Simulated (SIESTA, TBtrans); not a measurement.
# 5 atomic layers of Ge(001), Ge-terminated, between Au(100) leads (relaxed at zero bias, lead layers held): electron transport, part 3 of 3

A study of how the conductance of 5 atomic layers of Ge(001), Ge-terminated, between Au(100) leads (relaxed at zero bias, lead layers held) changes with the level of theory. The current runs along the third cell vector; the first and last atoms are layers of the leads.

SIESTA 5.4.2 and TBtrans 5.4.2; PBE, numerical atomic orbitals (DZP), PseudoDojo norm-conserving files converted to PSML; other levels are named step by step (the session's first sound run).

So far. Step 3 (One principal layer of the lead): SIESTA lists orbital radii in bohr. The longest on the lead's atoms, 6.13 bohr, is 3.24 Å, so two such orbitals overlap up to 6.49 Å; the nearest atoms of layers two apart are 10.63 Å apart. The projectors of the pseudopotentials let the Hamiltonian reach a little farther than the overlap. Step 4 (Self-consistent junction, 0 V, case PBE, DZP, periodic): This run is periodic; the leads' self-energies come in only at the next step.

## (5) T(E) at 0 V, case PBE, DZP, periodic

This step: PBE, numerical atomic orbitals (DZP), PseudoDojo norm-conserving files converted to PSML; Hamiltonian of the periodic cell between leads' self-energies (TBtrans 5.4.2).

T(E) comes from the Green function of the saved Hamiltonian with both leads attached, energy by energy.

File TBT.fdf:

```
TS.Voltage 0 eV
TBT.HS DEV.TSHS
%block TBT.k
  12 0 0 0.0
  0 12 0 0.0
  0 0 1 0.0
%endblock TBT.k
%block TBT.Contour.line
  from -1.02 eV to 1.02 eV
  delta 0.04 eV
  method mid-rule
%endblock TBT.Contour.line
TBT.T.Bulk true
TBT.DOS.Gf true
TBT.T.Eig 0
TBT.Elecs.Eta 0.0001 eV
%include DEV.fdf
```

On the command line:

```sh
$ OMP_NUM_THREADS=1 mpirun -n 4 tbtrans TBT.fdf > periodic.tbt0.out
```

Log:

```text
[set-up: chosen lines alone; mixer, timer, moment and ruler lines and repeats of a warning are left out throughout]
                           *  WELCOME TO TBtrans  *
reinit: Reading from file TBT.fdf
reinit: System Label: DEV
tbt: Number of transport k-points = 74
tbt: Electronic temperature (reference)             =  300.0000 K
tbt: No applied bias
tbt:           >> Electrodes <<
tbt: >> Left
tbt:   Chemical shift                               =    0.000000 eV
tbt:   Electronic temperature                       =  300.000000 K
tbt:   Electrode self-energy imaginary Eta          =  0.1000E-03 eV
tbt: >> Right
tbt:   Chemical shift                               =    0.000000 eV
tbt:   Electronic temperature                       =  300.000000 K
tbt:   Electrode self-energy imaginary Eta          =  0.1000E-03 eV
ts:              >> TBtrans contour <<
 Left principal cell is perfect!
 Right principal cell is perfect!
Region (15): [A]-device
  [ 9 -- 23 ]
  [ 1 -- 8 ]
  [ 9 -- 14 ]
  [ 24 -- 31 ]
  [ 17 -- 23 ]
Region (3): [TRI] device region
tbt: [memory] sum of electrode and sparse: 9.714 MB
tbt: Estimated file size of DEV.TBT.nc: 8.460 MB
[...]
Currents (ensure entire Fermi function window):
Left -> Right, V [V] / I [A]:  0.00000     V /  0.00000     A
Left -> Right, V [V] / P [W]:  0.00000     V /  0.00000     W
```

It took 6.2 min on 4 MPI ranks of Arm Neoverse V1, shared host; peak memory 0.22 GiB.

Numbers from this step:

* transmission at the Fermi level: 0.6246
* open channels of the lead: 1.923
* conductance: 0.6240 G₀
* conductance per area: 2.78e14 S/m²
* thermopower: -1.184 μV/K

One spin. Transmission against energy, zero at the Fermi level:

```csv
energy (eV),transmission
-1.000,0.605
-0.840,0.575
-0.680,0.525
-0.520,0.606
-0.400,0.634
-0.280,0.661
-0.240,0.643
-0.080,0.618
0.000,0.625
0.080,0.629
0.240,0.677
0.400,0.677
0.520,0.689
0.680,0.742
0.800,0.773
0.840,0.767
1.000,0.713
```

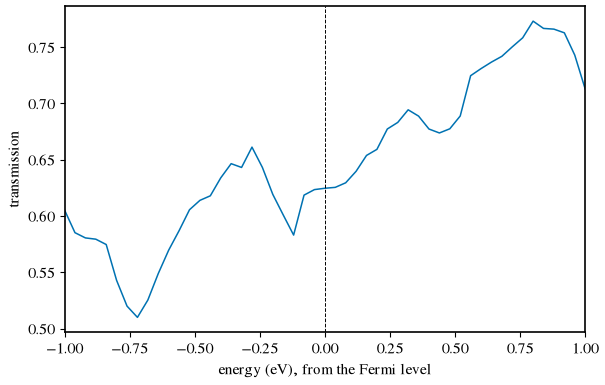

Transmission, plotted against energy.

At the mean Fermi level; k in fractions of b1, b2. Transmission by k, the first 40 of 74 rows:

```csv
k1,k2,weight,t
-0.4167,0,0.01389,1.551
-0.3333,0,0.01389,1.451
-0.25,0,0.01389,1.293
-0.1667,0,0.01389,1.07
-0.08333,0,0.01389,0.4074
0,0,0.006944,0.2969
0.5,0,0.006944,1.736
-0.4167,0.08333,0.01389,1.122
-0.3333,0.08333,0.01389,1.125
-0.25,0.08333,0.01389,1.251
-0.1667,0.08333,0.01389,0.9335
-0.08333,0.08333,0.01389,0.9827
0,0.08333,0.01389,0.3886
0.08333,0.08333,0.01389,0.9827
0.1667,0.08333,0.01389,0.9335
0.25,0.08333,0.01389,1.251
0.3333,0.08333,0.01389,1.125
0.4167,0.08333,0.01389,1.122
0.5,0.08333,0.01389,1.162
-0.4167,0.1667,0.01389,0.3116
-0.3333,0.1667,0.01389,0.366
-0.25,0.1667,0.01389,0.3204
-0.1667,0.1667,0.01389,0.5612
-0.08333,0.1667,0.01389,0.9688
0,0.1667,0.01389,1.024
0.08333,0.1667,0.01389,0.9688
0.1667,0.1667,0.01389,0.5612
0.25,0.1667,0.01389,0.3204
0.3333,0.1667,0.01389,0.366
0.4167,0.1667,0.01389,0.3116
0.5,0.1667,0.01389,0.2702
-0.4167,0.25,0.01389,0.2906
-0.3333,0.25,0.01389,0.133
-0.25,0.25,0.01389,0.008591
-0.1667,0.25,0.01389,0.2991
-0.08333,0.25,0.01389,1.231
0,0.25,0.01389,1.299
0.08333,0.25,0.01389,1.231
0.1667,0.25,0.01389,0.2991
0.25,0.25,0.01389,0.008591
```

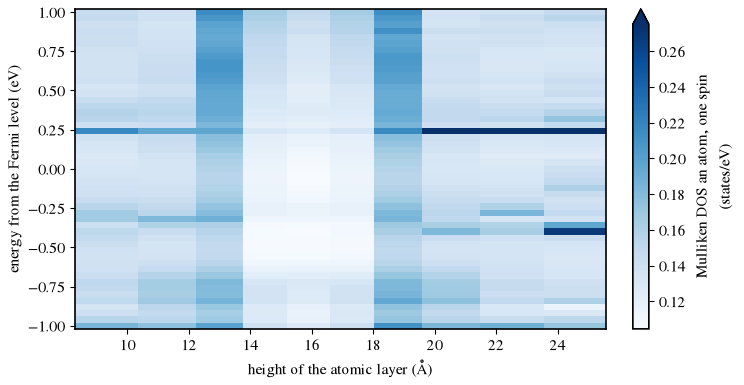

Mulliken DOS an atom, one spin over height of the atomic layer and energy from the Fermi level.

One spin. Table of open channels of the lead by energy, zero at the Fermi level:

```csv
energy (eV),open channels of the lead
-1.000,1.62
-0.880,1.56
-0.760,1.62
-0.640,1.70
-0.520,1.76
-0.400,1.78
-0.280,1.81
-0.160,1.81
-0.040,1.92
0.000,1.92
0.040,1.92
0.160,1.92
0.280,1.92
0.400,1.98
0.520,1.92
0.640,1.98
0.760,2.01
0.880,2.06
1.000,2.15
```

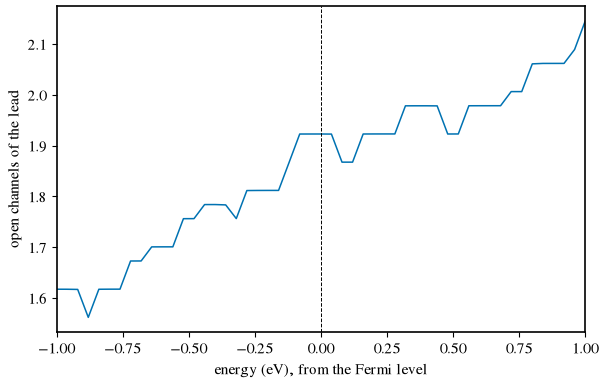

Open channels of the lead against energy.

One spin; device region. The density of states, device by energy, zero at the Fermi level; read off at these points:

```csv
energy (eV),"density of states, device (states/eV)"
-1.000,2.62
-0.880,2.09
-0.840,2.39
-0.760,2.31
-0.640,2.09
-0.520,1.97
-0.400,2.46
-0.280,2.32
-0.160,2.07
-0.040,1.99
0.000,1.98
0.040,1.97
0.160,2.06
0.240,3.56
0.280,2.15
0.320,2.32
0.400,2.25
0.520,2.15
0.640,2.20
0.760,2.19
0.880,2.27
1.000,2.32
```

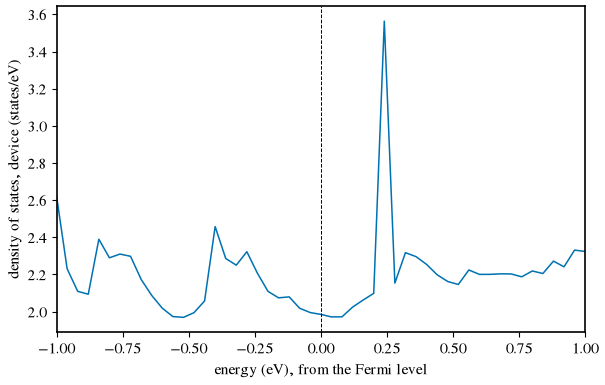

Density of states, device against energy.

The conductance is 0.624 G0. By hand: With G0 = 2e²/h = 77.48 µS, G = 0.624 × 77.48 µS = 48.3 µS, a resistance of 20.7 kΩ a cell. Per area that is a resistance of 0.00360 Ω µm², or 2.43 fΩ m² once the contact resistance of the lead's 1.916 channels (thermal mean) is taken off.

## (6) The junction at zero bias, case basis SZP

This step: PBE, numerical atomic orbitals (SZP), PseudoDojo norm-conserving files converted to PSML; periodic run of the junction (SIESTA 5.4.2).

Changed here: basis SZP. A smaller basis is cheaper as a rule and a larger one more complete; the conductance shows what that is worth. The electrode was run again at this level first.

File DEV.fdf:

```
SystemLabel DEV
NumberOfAtoms 31
NumberOfSpecies 2
%block ChemicalSpeciesLabel
  1 79 Au
  2 32 Ge
%endblock ChemicalSpeciesLabel
LatticeConstant 1.0 Ang
%block LatticeVectors
  4.170000 0.000000 0.000000
  0.000000 4.170000 0.000000
  0.000000 0.000000 33.895206
%endblock LatticeVectors
AtomicCoordinatesFormat Ang
%block AtomicCoordinatesAndAtomicSpecies
  0.000000 0.000000 1.042500 1
  2.085000 2.085000 1.042500 1
  2.085000 0.000000 3.127500 1
  0.000000 2.085000 3.127500 1
  0.000000 0.000000 5.212500 1
  2.085000 2.085000 5.212500 1
  2.085000 0.000000 7.297500 1
  0.000000 2.085000 7.297500 1
  0.000000 0.000000 9.327033 1
  2.085000 2.085000 9.306190 1
  2.085000 -0.000000 11.242937 1
  0.000000 2.085000 11.523437 1
  0.000001 -0.000000 13.053064 2
  2.085000 0.000000 14.498871 2
  2.085000 2.085000 15.904461 2
  -0.000000 2.085000 17.309214 2
  0.000000 -0.000001 18.759208 2
  2.085000 -0.000000 20.292375 1
  -0.000000 2.085000 20.581084 1
  0.000000 -0.000000 22.507611 1
  2.085000 2.085000 22.533614 1
  2.085000 0.000000 24.559037 1
  -0.000000 2.085000 24.563464 1
  0.000000 0.000000 26.597706 1
  2.085000 2.085000 26.597706 1
  2.085000 0.000000 28.682706 1
  0.000000 2.085000 28.682706 1
  0.000000 0.000000 30.767706 1
  2.085000 2.085000 30.767706 1
  2.085000 0.000000 32.852706 1
  0.000000 2.085000 32.852706 1
%endblock AtomicCoordinatesAndAtomicSpecies
XC.Functional GGA
XC.Authors PBE
PAO.BasisSize SZP
PAO.EnergyShift 0.01 Ry
PAO.SplitNorm 0.15
Mesh.Cutoff 300 Ry
ElectronicTemperature 300 K
Spin non-polarized
MaxSCFIterations 200
SCF.MustConverge true
SCF.DM.Tolerance 0.0001
SCF.H.Tolerance 0.001 eV
SCF.Mixer.Method Pulay
SCF.Mixer.Weight 0.05
SCF.Mixer.History 10
WriteMullikenPop 1
%block kgrid.MonkhorstPack
  6 0 0 0.0
  0 6 0 0.0
  0 0 2 0.0
%endblock kgrid.MonkhorstPack
%block TS.Elecs
  Left
  Right
%endblock TS.Elecs
%block TS.Elec.Left
  HS ELEC.TSHS
  DM-init bulk
  chemical-potential Left
  semi-inf-direction -A3
  electrode-position 1
  bulk true
  Eta 0.0001 eV
  Out-of-core true
  tbt.Out-of-core false
%endblock TS.Elec.Left
%block TS.Elec.Right
  HS ELEC.TSHS
  DM-init bulk
  chemical-potential Right
  semi-inf-direction +A3
  electrode-position end -1
  bulk true
  Eta 0.0001 eV
  Out-of-core true
  tbt.Out-of-core false
%endblock TS.Elec.Right
%block TS.ChemPots
  Left
  Right
%endblock TS.ChemPots
%block TS.ChemPot.Left
  mu V/2
  contour.eq
    begin
      C-Left
      T-Left
    end
%endblock TS.ChemPot.Left
%block TS.Contour.C-Left
  part circle
  from -130.0 eV + V/2 to -10 kT + V/2
  points 40
  method g-legendre
%endblock TS.Contour.C-Left
%block TS.Contour.T-Left
  part tail
  from prev to inf
  points 10
  method g-fermi
%endblock TS.Contour.T-Left
%block TS.ChemPot.Right
  mu -V/2
  contour.eq
    begin
      C-Right
      T-Right
    end
%endblock TS.ChemPot.Right
%block TS.Contour.C-Right
  part circle
  from -130.0 eV - V/2 to -10 kT - V/2
  points 40
  method g-legendre
%endblock TS.Contour.C-Right
%block TS.Contour.T-Right
  part tail
  from prev to inf
  points 10
  method g-fermi
%endblock TS.Contour.T-Right
TS.Elecs.Neglect.Principal true
TS.Contours.Eq.Pole 2.5 eV
%block TS.Contours.nEq
  neq
%endblock TS.Contours.nEq
%block TS.Contour.nEq.neq
  part line
  from -|V|/2 - 5 kT to |V|/2 + 5 kT
  delta 0.02 eV
  method mid-rule
%endblock TS.Contour.nEq.neq
Diag.ParallelOverK true
SaveElectrostaticPotential true
DM.UseSaveDM true
SolutionMethod diagon
TS.HS.Save true
```

On the command line:

```sh
$ OMP_NUM_THREADS=1 mpirun -n 4 siesta DEV.fdf > szp.scf0.out
```

Log:

```text
[...]
initatomlists: Number of atoms, orbitals, and projectors:     31   408   740
siesta: k-grid: Number of k-points = 46
Attempting to read DM from file... Failed...
InitMesh: MESH = 48 x 48 x 360 = 829440
[...]
iscf     Eharris(eV)        E_KS(eV)     FreeEng(eV)     dDmax    Ef(eV) dHmax(eV)
[...]
scf:   22  -116951.615307  -116951.615308  -116951.635675  0.000080 -1.939988  0.001356
   scf:   23  -116951.615305  -116951.615307  -116951.635676  0.000059 -1.940068  0.001167
   scf:   24  -116951.615303  -116951.615305  -116951.635676  0.000028 -1.940155  0.001050
   scf:   25  -116951.615303  -116951.615304  -116951.635676  0.000018 -1.940205  0.000822
[...]
SCF Convergence by DM+H criterion
max |DM_out - DM_in|         :     0.0000184793
max |H_out - H_in|      (eV) :     0.0008215770
SCF cycle converged after 25 iterations
siesta:         Total = -116951.615304
siesta:         Fermi =      -1.940205
Job completed
```

It took 1.9 min on 4 MPI ranks; peak memory 1.1 GiB.

This step gave:

- free energy: -116951.6357 eV
- Fermi energy: -1.940 eV
- orbitals: 408
- lead step: -0.03196 eV

Counted from each run's Fermi level, the end layer's on-site energies lie 0.032 eV from those of the bulk electrode, a small step on average. The largest force on an atom between the electrode layers is 0.57 eV/Å.

## (7) Transmission at zero bias, case basis SZP

This step: PBE, numerical atomic orbitals (SZP), PseudoDojo norm-conserving files converted to PSML; Hamiltonian of the periodic cell between leads' self-energies (TBtrans 5.4.2).

TBT.fdf is that of step 5.

On the command line:

```sh
$ OMP_NUM_THREADS=1 mpirun -n 4 tbtrans TBT.fdf > szp.tbt0.out
```

Log:

```text
[set-up: chosen lines alone; mixer, timer, moment and ruler lines and repeats of a warning are left out throughout]
                           *  WELCOME TO TBtrans  *
reinit: Reading from file TBT.fdf
reinit: System Label: DEV
tbt: Number of transport k-points = 74
tbt: Electronic temperature (reference)             =  300.0000 K
tbt: No applied bias
tbt:           >> Electrodes <<
tbt: >> Left
tbt:   Chemical shift                               =    0.000000 eV
tbt:   Electronic temperature                       =  300.000000 K
[...]
tbt:   Electronic temperature                       =  300.000000 K
tbt:   Electrode self-energy imaginary Eta          =  0.1000E-03 eV
ts:              >> TBtrans contour <<
 Left principal cell is perfect!
 Right principal cell is perfect!
Region (15): [A]-device
  [ 9 -- 23 ]
  [ 1 -- 8 ]
  [ 9 -- 14 ]
  [ 24 -- 31 ]
  [ 17 -- 23 ]
Region (3): [TRI] device region
tbt: [memory] sum of electrode and sparse: 5.892 MB
tbt: Estimated file size of DEV.TBT.nc: 5.925 MB
[...]
Currents (ensure entire Fermi function window):
Left -> Right, V [V] / I [A]:  0.00000     V /  0.00000     A
Left -> Right, V [V] / P [W]:  0.00000     V /  0.00000     W
```

Elapsed: 2.1 min, on 4 MPI ranks; peak memory 0.19 GiB.

This step gave:

```yaml
transmission_at_the_fermi_level: 0.6193
open_channels_of_the_lead: 1.868
conductance: 0.6210 G₀
conductance_per_area: 2.77e14 S/m²
```

One spin. Transmission against energy, zero at the Fermi level:

```csv
energy (eV),transmission
-1.000,0.582
-0.840,0.530
-0.680,0.537
-0.520,0.599
-0.400,0.647
-0.320,0.658
-0.240,0.630
-0.080,0.620
0.000,0.619
0.080,0.628
0.240,0.671
0.280,0.682
0.400,0.662
0.520,0.703
0.680,0.725
0.840,0.743
0.880,0.745
1.000,0.687
```

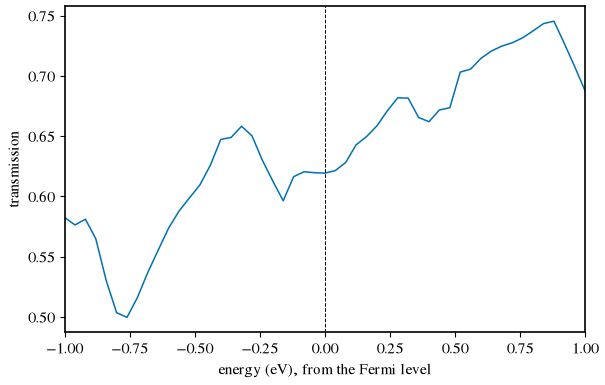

Transmission against energy.

The conductance is 0.621 G0, within 0.5 % of that of the case PBE, DZP, periodic. Per area that is a resistance of 0.00361 Ω µm², or 2.42 fΩ m² once the contact resistance of the lead's 1.885 channels (thermal mean) is taken off.

## (8) Levels compared

This step: transmission of one junction over levels of basis, functional and code, with cost (SIESTA post-processed).

The levels are set side by side. They share one geometry, unless a row names other leads, so they differ by the settings that each row names.

Times from shared hosts. Ladder, by row:

```csv
level,program,"T at E_F, sum over listed spins",conductance (G0),r.m.s. of T(E) from the first row,"core-minutes, all zero-bias steps"
"PBE, DZP, periodic",TBtrans,0.6246,0.624,0,45.82
basis SZP,TBtrans,0.6193,0.621,0.01777,16.3
```

1e-10 stands for smaller values and for energies where a level's lead has no channel. Table of transmission by energy, zero at the Fermi level:

```csv
energy (eV),"PBE, DZP, periodic",basis SZP
-1.000,0.605,0.582
-0.840,0.575,0.530
-0.680,0.525,0.537
-0.520,0.606,0.599
-0.400,0.634,0.647
-0.280,0.661,0.650
-0.240,0.643,0.630
-0.080,0.618,0.620
0.000,0.625,0.619
0.080,0.629,0.628
0.240,0.677,0.671
0.400,0.677,0.662
0.520,0.689,0.703
0.680,0.742,0.725
0.800,0.773,0.737
0.840,0.767,0.743
1.000,0.713,0.687
```

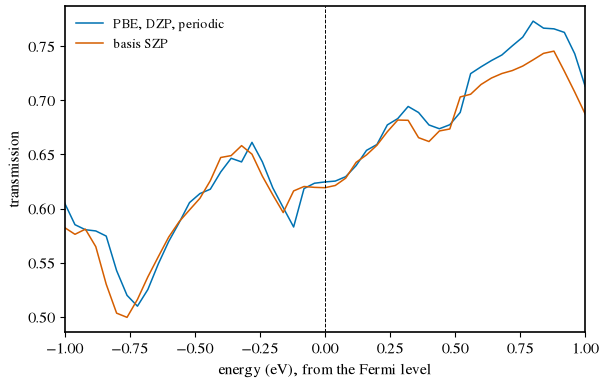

Transmission, plotted against energy.

## (9) Results

* conductance, PBE, DZP, periodic: 0.624 G₀
* conductance, basis SZP: 0.621 G₀
* largest force component left on a free atom in the relaxation shown, at its settings: 0.0816 eV/Å

The conductance is 0.624 G0 by PBE, DZP, periodic and spans 0.621 (basis SZP) to 0.624 G0 (PBE, DZP, periodic) over the 2 levels of the ladder counted here; side tests aren't counted. So the choice hardly matters here. In the case PBE, DZP, periodic the junction passes 33 % of what the lead's channels allow. Among rungs that give a conductance the cost spans 16 to 46 core-minutes on shared hosts, where costs within about 30 % count as alike and the number of cycles enters too; among the ladder's rungs the cheapest within 10 % of the conductance by PBE, DZP, periodic is basis SZP, a match at the Fermi level that need not hold over the whole curve. The transverse mesh and the energy step were not refined, so the conductance is not shown to be converged. The film is strained to the lead's lattice, with one termination and registry. Spin-orbit coupling is left out. Of the session's 8 records, 1 is not shown: repeated electrode runs and relaxations, cycles of the same form as earlier ones, some side tests of settings, or summaries that rest on unsound runs.

[Logs are printed without paths, hosts, clocks, repeated set-up lines and the standing remarks that a program may print on its own settings, such as how far it seeks lower states.]

[Hosts, paths, dates, database ids (printed as entryN), source tags and the programs' standing remarks are cut or masked in the printed files.]

[The hand estimate by Mott's formula is printed only where it lies within 25 % of the full integral.]
